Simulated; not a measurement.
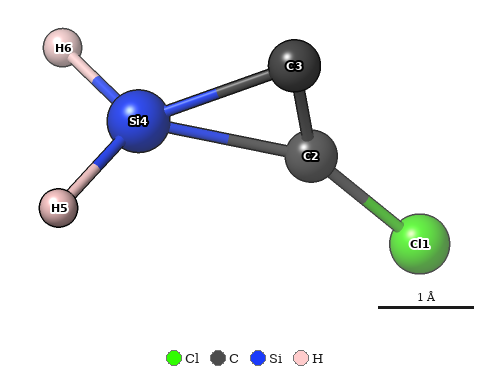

Fig. 1: The input geometry (ball-and-stick view, seen at a tilt; atoms are numbered from 1 in the order of the input).

## Single-point calculation of C2H2ClSi

- system: C2H2ClSi, multiplicity 2
- method: CAM-B3LYP/def2-SVP, UKS

The geometry was optimised with PBE0/def2-SVP.

**The input**
```yaml
basis:
  gaussian: {orbitals: def2-SVP}
crystal:
  periodic: [false, false, false]
  atoms:
    - {symbol: Cl, position_ang: [-1.230321, -2.266174, 0.375179]}
    - {symbol: C, position_ang: [-0.289339, -0.869836, 0.211699]}
    - {symbol: C, position_ang: [0.869472, -0.313810, 0.473924]}
    - {symbol: Si, position_ang: [-0.175972, 0.888627, -0.441535]}
    - {symbol: H, position_ang: [-0.866708, 2.009795, 0.249641]}
    - {symbol: H, position_ang: [0.026568, 1.157297, -1.890208]}
magnetization: {spin_polarized: true, initial_magnetization: 1}
hamiltonian: {xc: {name: CAM-B3LYP}}
```

Machine: 1 thread of Arm Neoverse V2, 24 GiB of memory available, shared host.

Launch command:
```bash
dft run in.yaml --threads 1 --pin off --max-ram 3480MiB --events-out events.jsonl --progress --plain --runs-dir runs
```

**Output**
```
Functional definition: CAM-B3LYP
  name "CAM-B3LYP"
  parameter alpha = 0.19
  parameter beta = 0.46
  parameter omega = 0.33/bohr
  parameter ac = 0.81
  exchange = (1 - alpha - beta)*b88_x + beta*b88_x_sr(omega) + alpha*exact_x + beta*exact_x_lr(omega)
  correlation = (1 - ac)*vwn5_c + ac*lyp_c
718 factors; integrals over basis functions are off by at most 1.1e-3 eV
238 factors; integrals over basis functions are off by at most 7.1e-6 eV
mean field evaluation 1: about -22489.9416 eV, gradient 2.5e1 eV
mean field evaluation 2: about -22488.0545 eV, gradient 3.1e1 eV
mean field evaluation 4: about -22493.5384 eV, gradient 2.9e0 eV
mean field evaluation 8: about -22493.6620 eV, gradient 3.1e-1 eV
mean field evaluation 16: about -22493.6653 eV, gradient 1.8e-3 eV
mean field -22493.66534219 eV, -826.6269545715 hartree, gradient 4.2e-5 eV, S^2 0.759217; 0 other end points of the search recorded, 0 dependent functions left out
reference -22493.66544941 eV, -826.6269585118 hartree; 23, 22 occupied and 51, 52 virtual orbitals, 718 factors
Total energy: -22493.66544941 eV, -826.6269585118 hartree
```

**Key numbers**

| quantity | value |
| --- | --- |
| outcome | converged |
| total energy | −826.626959 hartree |
| basis functions | 74 |
| ⟨S²⟩ | 0.759 |
| SCF solution under orbital rotations | stable |
| wall time | 4.5 s |
| peak memory | 0.19 GiB |
